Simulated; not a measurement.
# Offsets and T(E) for GaAs/AlAs, part 4 of 5

Is the second crystal in GaAs/AlAs a barrier for electrons, for holes, or both? The lead is GaAs zinc blende(111) and the layer set into it AlAs zinc blende(111), on a common net of side 4.059 Å (-0.2 % and +0.2 % against typed lattice constants near PBE's). Layer spacings come from each crystal relaxed along the normal on that net, and the joins take bond lengths estimated from both crystals. The first steps treat the bulk crystals alone. LDA has lattice constants of its own, so the true strain differs. A measured valence offset exists (0.57 eV, GaAs higher) and is compared at the end.

LDA DFT, plane waves, PAW files (the session's first sound run).

So far, slowest decay in the lead, at its filling level (Å⁻¹): step 6 (transmission through the layer, stack GaAs 12 / AlAs 2 …) 0.0124.

## (7) T(E) of the stack, stack GaAs 12 / AlAs 4, barrier thickness 6.42 Å

Level of this step: LDA DFT, plane waves, PAW files; ballistic transmission by layer matching, the first crystal as both leads.

System of this step: GaAs (12) / AlAs (4). The cell holds 16 atoms: 8 As, 6 Ga and 2 Al. Cell: a = 4.059 Å, b = 4.059 Å, c = 25.714 Å, α = 85.5°, β = 94.5°, γ = 120.0°. Regions: 0: GaAs, 12 atoms (6 As and 6 Ga); 1: AlAs, 4 atoms (2 As and 2 Al). The structure's axis is c.

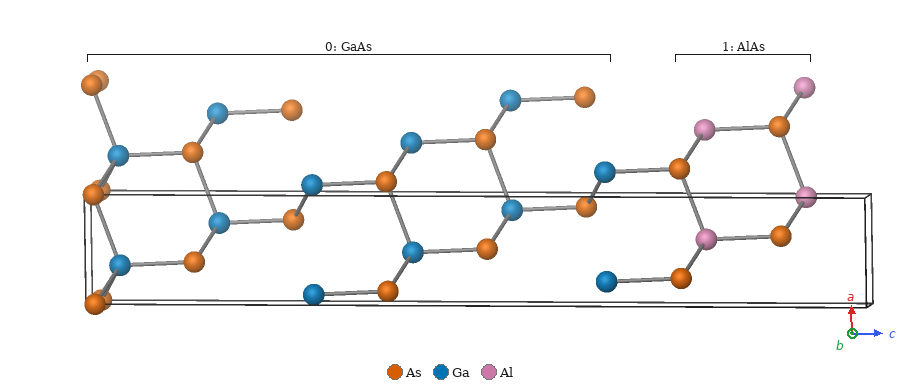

The cell of this step (arsenic orange, gallium blue, aluminium pink). Bonds to atoms that aren't drawn are left out. 2×1×1 cells are drawn. Some periodic images of atoms are drawn too.

A thicker layer on the same net, with the same lead.

Input file input.yaml:

```yaml
crystal:
  lattice:
    - [4.059, 0.0, 0.0]
    - [-2.0295, 3.515197114, 0.0]
    - [-2.0295, 1.1717323713, 25.6067613278]
  atoms:
    - { symbol: As, position: [0.0, 0.0, 0.0] }
    - { symbol: Ga, position: [0.3433072173, 0.6566927827, 0.0299216518] }
    - { symbol: As, position: [0.3749385873, 0.6250614127, 0.1248157618] }
    - { symbol: Ga, position: [0.7182458045, 0.2817541955, 0.1547374136] }
    - { symbol: As, position: [0.7498771746, 0.2501228254, 0.2496315237] }
    - { symbol: Ga, position: [0.0931843918, -0.0931843918, 0.2795531755] }
    - { symbol: As, position: [0.1248157618, -0.1248157618, 0.3744472855] }
    - { symbol: Ga, position: [0.4681229791, 0.5318770209, 0.4043689373] }
    - { symbol: As, position: [0.4997543491, 0.5002456509, 0.4992630474] }
    - { symbol: Ga, position: [0.8430615664, 0.1569384336, 0.5291846992] }
    - { symbol: As, position: [0.8746929364, 0.1253070636, 0.6240788092] }
    - { symbol: Ga, position: [0.2180001537, -0.2180001537, 0.654000461] }
    - { symbol: As, position: [0.2497653626, -0.2497653626, 0.7492960879] }
    - { symbol: Al, position: [0.5931807268, 0.4068192732, 0.7795421805] }
    - { symbol: As, position: [0.6249496008, 0.3750503992, 0.8748488024] }
    - { symbol: Al, position: [0.968364965, 0.031635035, 0.905094895] }
kpoints:
  mp_grid: { grid: [8, 8, 1] }
scf:
  occupations: { method: fermi_dirac, width: 0.02585 }
  max_iter: 120
hamiltonian:
  xc: lda
output:
  eigenvalues: true
  transmission:
    leads: [[5, 7]]
    kpoints: [[0.0, 0.0], [-0.0286, 0.013]]
    e_range: [-1.56, 2.04]
    de: 0.04
  write_potential: true
  write_density: true
  volumetric_format: npy
  elf: true
```

Command:

```console
$ dft run input.yaml --threads 4 --pin off --max-ram 16384MiB --backend cpu --events-out ev --progress --plain --runs-dir out
```

Numbers of over 12 decimals in the logs are rounded to 6 here.

The log of the run:

```text
[...]
Crystal: 16 atoms, lattice volume = 365.362 Å³
Basis set: ecut = 420 eV, 7117 PW (Γ)
Bands: 123, of which v1, the nominal top of the filled ones, is band 102 counted from 1 (101 counted from 0)
Symmetry: 2 space group operations
k-points: 21 of 64 (time reversal used)
[...]
SCF iter   1: F=—  HF=-61462.566221 eV  |F-HF|=—  |Δ(HF+E_count)|=         —  Δρ=4.85e-3  dr2=6.02e-2  ethr=1.77e-3  ⟨swp⟩=5.9  Hψ=9260  notcnv=0  defer=43
[...]
SCF iter   9: F=-61462.540961 eV  HF=-61462.540961 eV  |F-HF|=4.40e-8  |Δ(HF+E_count)|=   3.24e-8  Δρ=1.34e-6  dr2=4.33e-8  ethr=4.90e-11  ⟨swp⟩=8.9  Hψ=8805  notcnv=0
SCF 1 converged in 9 iterations: F = -61462.540961 eV  dr2 = 4.33e-8
[...]
transmission: 12 of 64 steps passed
transmission: 20 of 64 steps passed
[...]
transmission: 64 of 64 steps passed
SCF converged after 9 iterations
Free energy (F): -61462.540961 eV
[...]
Internal energy: -61462.540928 eV  (E = F + TS)
E sigma→0 (E₀):  -61462.540944 eV
Entropy (-TS):   -0.000033 eV (-0.002 meV/atom)
Fermi energy:    7.612583 eV
[...]
--- Band table (eV; the first three rows and the last of 21) ---
  k-point 0: bands = [... 98 lower, 7.0558, 7.2761, 7.2761, 7.4621, 7.7630, 7.9449, 8.0910, 8.2403, ... 17 higher]
  k-point 1: bands = [... 98 lower, 6.7082, 6.9046, 7.1077, 7.2013, 9.0175, 9.0528, 9.1200, 9.2347, ... 17 higher]
  k-point 2: bands = [... 98 lower, 6.4442, 6.5052, 6.6546, 6.7186, 8.8993, 9.2366, 9.3051, 9.4224, ... 17 higher]
  k-point 20: bands = [... 98 lower, 5.9016, 5.9480, 6.2546, 6.3822, 8.4673, 8.5555, 8.8064, 8.8524, ... 17 higher]
--- Transmission ---
  basis      : 121 plane waves across, 32 finite elements along
  points     : 2, as listed
[...]
channels       : 0.000000e0 a spin
[...]
slowest decay  : 0.0121 /Å at (0.0000, 0.0000)
  junction   : crystal 0 to crystal 0, 11.95 to 34.36 Å
    transmission   : 0.000000e0 a spin
[...]
```

Wall time 45 s (4 threads of Arm Neoverse V1, shared host); peak memory 1.5 GiB.

Numbers from this step:

```yaml
free_energy: -61462.5410 eV
fermi_energy: 7.613 eV
potential_step_in_the_lower_lead: 11.3 meV
```

One spin. Transmission, mean over the listed wavevectors against energy, zero at the Fermi level:

```csv
energy (eV),"transmission, mean over the listed wavevectors"
-1.5200,0.944
-1.2800,2.81
-1.2400,2.81
-1.0000,2.35
-0.7600,1.64
-0.5200,1.14
-0.2400,0.822
0.0000,0
0.2400,0.387
0.3600,0.783
0.4800,0.761
0.7600,0.607
1.0000,0.321
1.2400,0
1.4800,0
1.7600,0
2.0000,0
```

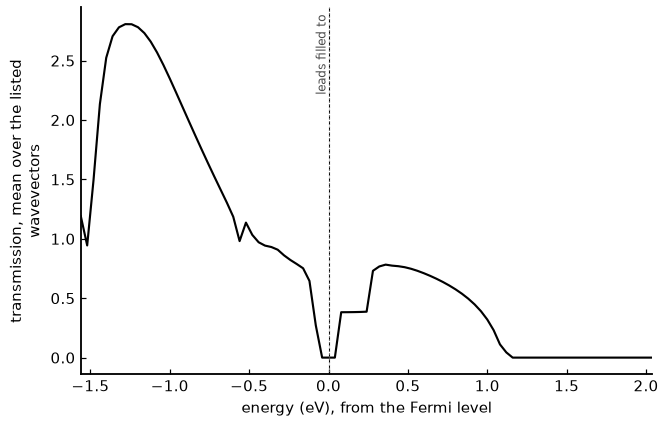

Transmission, mean over the listed wavevectors against energy.

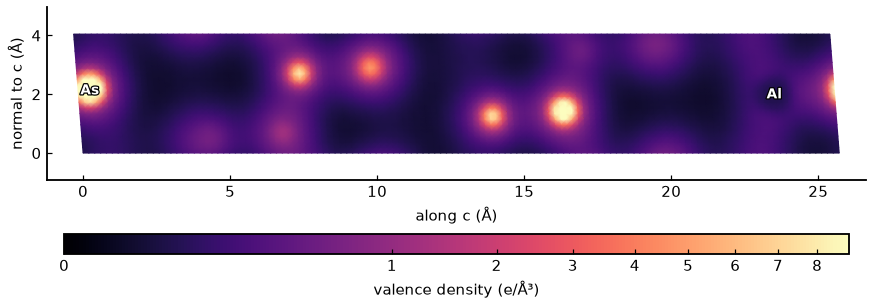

Valence density in the ca plane at fractional y = 0.032, with atoms of As and Al within 0.2 Å of it. It is the smooth field of the valence electrons, not physical close to the nuclei. The map starts off the cell's origin, so that atoms lie inside it. The colour scale is stretched toward low values.

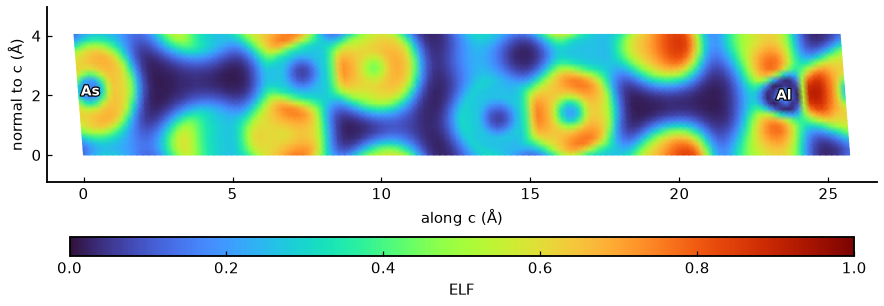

ELF in the ca plane at fractional y = 0.032, with atoms of As and Al within 0.2 Å of it. It is the smooth field of the valence electrons, not physical close to the nuclei. The map starts off the cell's origin, so that atoms lie inside it.

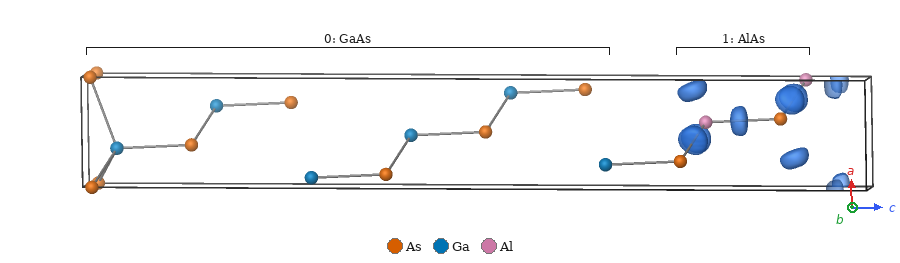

Surface of ELF = 0.84. Bonds to atoms that aren't drawn are left out.

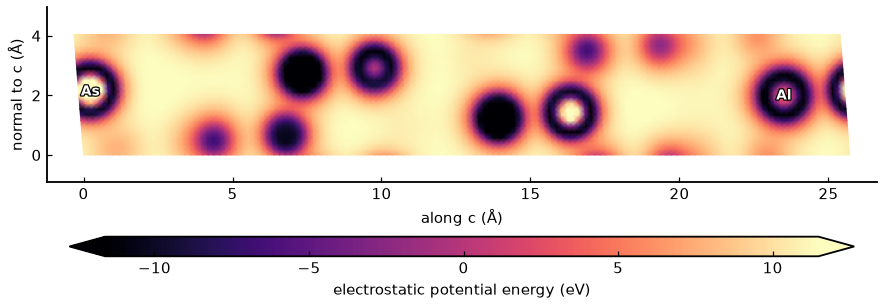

Electrostatic potential energy in the ca plane at fractional y = 0.032, with atoms of As and Al within 0.2 Å of it. With pseudopotentials it is smooth inside the atoms' cores, unlike the true potential. The map starts off the cell's origin, so that atoms lie inside it.

At the listed wavevectors the lead's channels close after -0.08 eV and open again at +0.08 eV (grid energies). At +0.28 eV, 0.2 eV over the upper of these grid energies, the mean transmission is 0.73, and at -0.28 eV it is 0.86. In the worse lead the potential repeats within 11 meV, which the program lets pass.

## (8) T(E) of the stack, stack GaAs 12 / AlAs 6, barrier thickness 9.63 Å

System of this step: GaAs (12) / AlAs (6). The cell holds 18 atoms: 9 As, 6 Ga and 3 Al. Cell: a = 4.059 Å, b = 4.059 Å, c = 28.822 Å, α = 90.0°, β = 90.0°, γ = 120.0°. Regions: 0: GaAs, 12 atoms (6 As and 6 Ga); 1: AlAs, 6 atoms (3 As and 3 Al). The structure's axis is c.

A thicker layer on the same net, with the same lead.

Input file input.yaml:

```yaml
crystal:
  lattice:
    - [4.059, 0.0, 0.0]
    - [-2.0295, 3.515197114, 0.0]
    - [0.0, 0.0, 28.8217597211]
  atoms:
    - { symbol: As, position: [0.0, 0.0, 0.0] }
    - { symbol: Ga, position: [0.3333333333, 0.6666666667, 0.0265839631] }
    - { symbol: As, position: [0.3333333333, 0.6666666667, 0.110892862] }
    - { symbol: Ga, position: [0.6666666667, 0.3333333333, 0.1374768251] }
    - { symbol: As, position: [0.6666666667, 0.3333333333, 0.221785724] }
    - { symbol: Ga, position: [0.0, 0.0, 0.2483696871] }
    - { symbol: As, position: [0.0, 0.0, 0.332678586] }
    - { symbol: Ga, position: [0.3333333333, 0.6666666667, 0.3592625491] }
    - { symbol: As, position: [0.3333333333, 0.6666666667, 0.443571448] }
    - { symbol: Ga, position: [0.6666666667, 0.3333333333, 0.4701554111] }
    - { symbol: As, position: [0.6666666667, 0.3333333333, 0.55446431] }
    - { symbol: Ga, position: [0.0, 0.0, 0.5810482731] }
    - { symbol: As, position: [0.0, 0.0, 0.6657139006] }
    - { symbol: Al, position: [0.3333333333, 0.6666666667, 0.6925861139] }
    - { symbol: As, position: [0.3333333333, 0.6666666667, 0.7772615099] }
    - { symbol: Al, position: [0.6666666667, 0.3333333333, 0.8041337232] }
    - { symbol: As, position: [0.6666666667, 0.3333333333, 0.8888091193] }
    - { symbol: Al, position: [0.0, 0.0, 0.9156813325] }
kpoints:
  mp_grid: { grid: [8, 8, 1] }
scf:
  occupations: { method: fermi_dirac, width: 0.02585 }
  max_iter: 120
hamiltonian:
  xc: lda
output:
  eigenvalues: true
  transmission:
    leads: [[5, 7]]
    kpoints: [[0.0, 0.0], [-0.0286, 0.013]]
    e_range: [-1.56, 2.04]
    de: 0.04
  write_potential: true
  write_density: true
  volumetric_format: npy
```

The log of the run:

```text
[...]
Crystal: 18 atoms, lattice volume = 411.234 Å³
Basis set: ecut = 420 eV, 8053 PW (Γ)
Bands: 134, of which v1, the nominal top of the filled ones, is band 111 counted from 1 (110 counted from 0)
Symmetry: 6 space group operations
[...]
k-points: 10 of 64 (time reversal used)
[...]
k-point 9: bands = [... 107 lower, 5.5253, 5.5515, 5.5892, 5.5927, 9.2617, 9.8095, 9.8441, 10.0465, ... 19 higher]
--- Transmission ---
  basis      : 121 plane waves across, 36 finite elements along
  points     : 2, as listed
[...]
channels       : 0.000000e0 a spin
[...]
slowest decay  : 0.0116 /Å at (0.0000, 0.0000)
  junction   : crystal 0 to crystal 0, 11.95 to 37.58 Å
    transmission   : 0.000000e0 a spin
[...]
[key lines of the parts left out:]
SCF converged after 9 iterations
Free energy (F): -66750.015669 eV
Fermi energy:    7.517559 eV
```

Elapsed: 31 s, on 4 threads; peak memory 1.4 GiB.

One spin. Table of transmission, mean over the listed wavevectors by energy, zero at the Fermi level:

```csv
energy (eV),"transmission, mean over the listed wavevectors"
-1.400,2.56
-1.200,2.48
-1.040,2.68
-1.000,2.61
-0.800,1.30
-0.600,0.661
-0.520,0.826
-0.400,0.783
-0.200,0.567
0.000,0
0.200,0.270
0.360,0.549
0.400,0.538
0.600,0.467
0.800,0.346
1.000,0.170
1.200,0
1.400,0
1.600,0
1.800,0
2.000,0
```

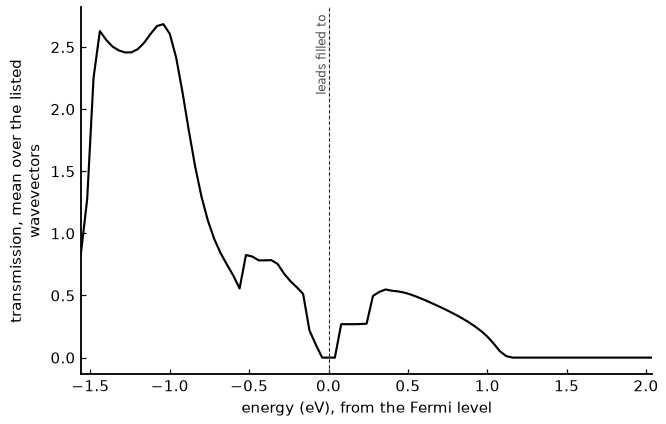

Transmission, mean over the listed wavevectors against energy.

At the listed wavevectors the lead's channels close after -0.08 eV and open again at +0.08 eV (grid energies). At +0.28 eV, 0.2 eV over the upper of these grid energies, the mean transmission is 0.50, and at -0.28 eV it is 0.68. In the worse lead the potential repeats within 13 meV, which the program lets pass.

## (9) Transmission through the layer, stack GaAs 12 / AlAs 8, barrier thickness 12.85 Å

System of this step: GaAs (12) / AlAs (8). The cell holds 20 atoms: 10 As, 6 Ga and 4 Al. Its edges and angles: a = 4.059 Å, b = 4.059 Å, c = 32.122 Å, α = 93.6°, β = 86.4°, γ = 120.0°. Regions: 0: GaAs, 12 atoms (6 As and 6 Ga); 1: AlAs, 8 atoms (4 As and 4 Al). The structure's axis is c.

A thicker layer on the same net, with the same lead.

Input file input.yaml:

```yaml
crystal:
  lattice:
    - [4.059, 0.0, 0.0]
    - [-2.0295, 3.515197114, 0.0]
    - [2.0295, -1.1717323713, 32.0367581144]
  atoms:
    - { symbol: As, position: [0.0, 0.0, 0.0] }
    - { symbol: Ga, position: [0.3253612762, 0.6746387238, 0.0239161713] }
    - { symbol: As, position: [0.3000785388, 0.6999214612, 0.0997643835] }
    - { symbol: Ga, position: [0.6254398151, 0.3745601849, 0.1236805548] }
    - { symbol: As, position: [0.6001570776, 0.3998429224, 0.1995287671] }
    - { symbol: Ga, position: [-0.0744816461, 0.0744816461, 0.2234449384] }
    - { symbol: As, position: [-0.0997643835, 0.0997643835, 0.2992931506] }
    - { symbol: Ga, position: [0.2255968927, 0.7744031073, 0.3232093219] }
    - { symbol: As, position: [0.2003141553, 0.7996858447, 0.3990575341] }
    - { symbol: Ga, position: [0.5256754315, 0.4743245685, 0.4229737054] }
    - { symbol: As, position: [0.5003926941, 0.4996073059, 0.4988219176] }
    - { symbol: Ga, position: [-0.1742460297, 0.1742460297, 0.522738089] }
    - { symbol: As, position: [-0.1996357436, 0.1996357436, 0.5989072308] }
    - { symbol: Al, position: [0.1256390915, 0.8743609085, 0.6230827255] }
    - { symbol: As, position: [0.1002464482, 0.8997535518, 0.6992606555] }
    - { symbol: Al, position: [0.4255212833, 0.5744787167, 0.7234361502] }
    - { symbol: As, position: [0.4001286399, 0.5998713601, 0.7996140802] }
    - { symbol: Al, position: [-0.274596525, 0.274596525, 0.8237895749] }
    - { symbol: As, position: [-0.2999891683, 0.2999891683, 0.8999675049] }
    - { symbol: Al, position: [0.0252856668, 0.9747143332, 0.9241429996] }
kpoints:
  mp_grid: { grid: [8, 8, 1] }
scf:
  occupations: { method: fermi_dirac, width: 0.02585 }
  max_iter: 120
hamiltonian:
  xc: lda
output:
  eigenvalues: true
  dos: { projected: true, e_range: [-5, 7], de: 0.05 }
  transmission:
    leads: [[5, 7]]
    kpoints: [[0.0, 0.0], [-0.0286, 0.013]]
    e_range: [-1.56, 2.04]
    de: 0.04
  write_potential: true
  write_density: true
  volumetric_format: npy
checkpoint:
  write: b8.run
  compress: false
  write_wavefunctions: false
```

The log of the run:

```text
[...]
Crystal: 20 atoms, lattice volume = 457.106 Å³
Basis set: ecut = 420 eV, 8933 PW (Γ)
Bands: 144, of which v1, the nominal top of the filled ones, is band 120 counted from 1 (119 counted from 0)
Symmetry: 2 space group operations
k-points: 21 of 64 (time reversal used)
[...]
k-point 20: bands = [... 116 lower, 5.7957, 5.8381, 6.0489, 6.1684, 8.2513, 8.3403, 8.5254, 8.5655, ... 20 higher]
--- Transmission ---
  basis      : 121 plane waves across, 40 finite elements along
  points     : 2, as listed
[...]
channels       : 0.000000e0 a spin
[...]
slowest decay  : 0.0112 /Å at (0.0000, 0.0000)
  junction   : crystal 0 to crystal 0, 11.95 to 40.79 Å
    transmission   : 0.000000e0 a spin
[...]
[key lines of the parts left out:]
SCF converged after 9 iterations
Free energy (F): -72037.490145 eV
Fermi energy:    7.439867 eV
```

It took 74 s on 4 threads; peak memory 2 GiB.

At the listed wavevectors the lead's channels close after -0.08 eV and open again at +0.08 eV (grid energies). At +0.28 eV, 0.2 eV over the upper of these grid energies, the mean transmission is 0.30, and at -0.28 eV it is 0.48. In the worse lead the potential repeats within 14 meV, which the program lets pass.

## (10) The series together

Times are for 4 threads of Arm Neoverse V1, shared host. Results by setting:

```csv
no.,barrier thickness (Å),potential step in the lower lead (meV),time,memory (GiB)
1,3.2,8.4,34 s,1.3
2,6.42,11.3,45 s,1.5
3,9.63,13.2,31 s,1.4
4,12.85,14.5,74 s,2.0
```

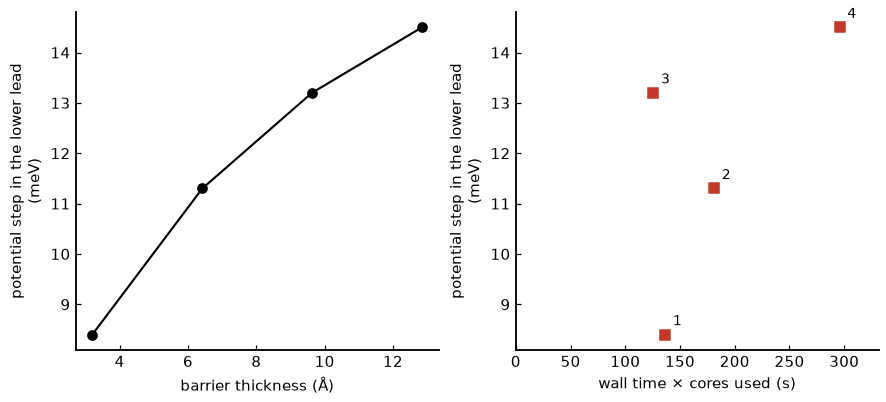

The series as plots; the last panel sets the first result against cost, with the runs numbered as in the table.

The runs together. Table of transmission, mean over the listed wavevectors by energy, zero at the Fermi level:

```csv
energy (eV),3.2,6.42,9.63,12.85
-1.5200,1.28,0.944,1.28,1.33
-1.2800,2.61,2.81,2.46,2.76
-1.2400,2.63,2.81,2.46,2.70
-1.2000,2.63,2.78,2.48,2.58
-1.0400,2.59,2.46,2.68,2.34
-1.0000,2.58,2.35,2.61,2.45
-0.7600,2.45,1.64,1.10,0.787
-0.5200,1.90,1.14,0.826,0.610
-0.2400,0.967,0.822,0.615,0.420
0.0000,0,0,0,0
0.2400,0.473,0.387,0.273,0.175
0.3600,0.957,0.783,0.549,0.327
0.4800,1.02,0.761,0.522,0.305
0.7600,1.08,0.607,0.372,0.196
1.0000,1.03,0.321,0.170,0.0784
1.2400,0,0,0,0
1.4800,0,0,0,0
1.7600,0,0,0,0
2.0000,0,0,0,0
```

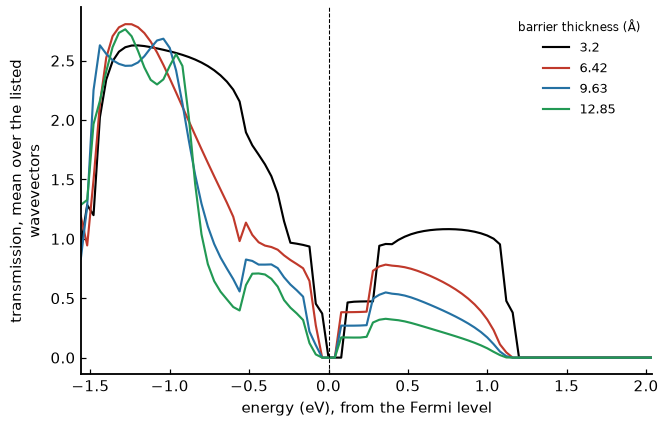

Transmission, mean over the listed wavevectors against energy.

## (11) Aligning the bands

This step: Band offsets by the line-up of averaged potentials, LDA DFT, plane waves, PAW files.

The middles of both crystals in the thickest stack are taken as bulk-like. The averaged potential there ties each bulk run's band edges to one scale.

Input file align.yaml:

```yaml
offset:
  left: { bulk: { run: GaAs.run }, window: [5.598, 11.991], period: 3.1961 }
  right: { bulk: { run: AlAs.run }, window: [22.667, 26.95], period: 3.215 }
  interface: { run: b8.run, axis: 3 }
```

Command:

```console
$ dft align-bands align.yaml -- --threads 4 --pin off
```

The log of the run:

```text
valence offset -0.455 eV, conduction offset +0.612 eV (right less left)
  left: levels by lda on the potential of lda; from 5.60 to 11.99 Å its average varies by 0.0254 eV and climbs by -0.0254; the bulk's density to 0.00 %
  right: levels by lda on the potential of lda; from 22.67 to 26.95 Å its average varies by 0.0228 eV and climbs by +0.0228; the bulk's density to 0.00 %
  line-up +0.1527 eV
```

The job ended after 0.1 s (4 threads).

This step gave:

| Property | Result |
| --- | --- |
| valence-band offset | -0.4551 eV |
| conduction-band offset | 0.6121 eV |
| line-up of the mean potentials | 0.1527 eV |
| climb of the potential across the left window | -0.02545 eV |
| climb of the potential across the right window | 0.02285 eV |

The valence offset is -0.46 eV. Inside the windows the averaged potential varies by 0.025 eV at most, within the program's limit of 0.03 eV. By hand: the valence edge lies +1.815 eV from the mean potential in the first crystal and +1.207 eV in the second, and the means differ by +0.153 eV across the join, so the offset is (+1.207) − (+1.815) + (+0.153) = -0.455 eV.

(Part 4 of 5 ends here.)

[Logs are printed without paths, hosts, clocks, repeated set-up lines and the standing remarks that a program may print on its own settings, such as how far it seeks lower states.]

[Hosts, paths, dates, database ids (printed as entryN), source tags and the programs' standing remarks are cut or masked in the printed files.]
